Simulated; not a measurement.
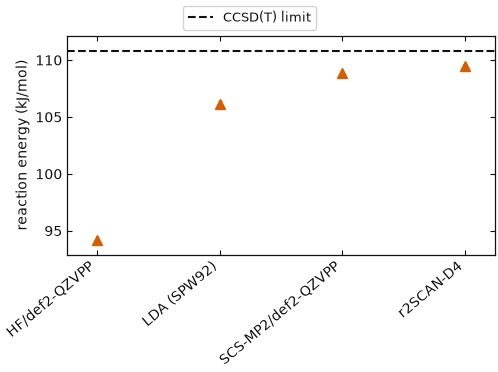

Electronic reaction energy of C₂H₁₀GeOSi (CO[SiH](C)[GeH3]) + GaH₃SO ([OH][GaH][SH]) → CH₅GaOS (C[O][GaH][SH]) + CH₈GeOSi (CO[SiH2][GeH3]) (SMILES in brackets) at several levels (functionals in def2-TZVPP unless a basis is named), isolated molecules at PBE0-D4 triple-zeta geometries, minima by their frequencies, no zero-point or thermal terms. The line is frozen-core CCSD(T) at the basis limit (MP2 extrapolated from triple and quadruple zeta, plus CCSD(T) less MP2 in a smaller set). The distance of SCS-MP2/def2-QZVPP to the limit includes basis error.

Question: Which level comes closest to the line (CCSD(T) limit), and which misses most?

Answer: Closest r2SCAN-D4 (109.5 kJ/mol), against 110.8 kJ/mol; farthest HF/def2-QZVPP (94.2 kJ/mol).

Question: Give the values.

Answer:
```tsv
level	kJ/mol	less CCSD(T) limit
HF/def2-QZVPP	94.2	−16.6
LDA (SPW92)	106.2	−4.6
SCS-MP2/def2-QZVPP	108.8	−2.0
r2SCAN-D4	109.5	−1.3
CCSD(T) limit	110.8	0.0
```

Caveats: no scalar relativity up to krypton; outer-core shells are correlated without core-valence functions, which makes the correlated values less sure; one conformer of each flexible molecule.
